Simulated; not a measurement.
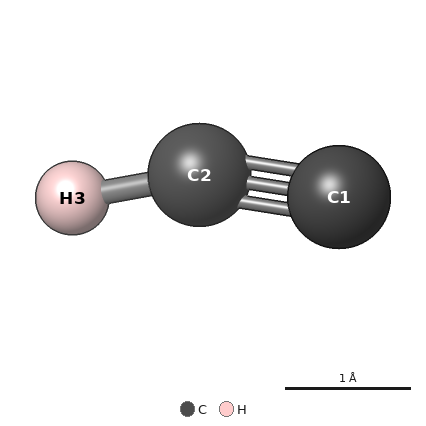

(Drawn from a calculation with the program.)

Orthographic view. Distant atoms are faded towards the background colour. State: neutral, doublet. Geometry: atoms displaced at random (about 0.07 Å) from a stationary point of GFN2-xTB.

Write a Z-matrix (Å, degrees) in the order of the atom numbers, with these reference atoms: 2 to 1; 3 to 2, 1.

```
C  
C    1   1.173
H    2   1.092   1   161.3
```

Time and hardware: the CCSD(T)/def2-TZVPP run behind this (3 atoms in its input) took 4.2 s of wall time on 4 threads (processor not recorded). The program was a development build.
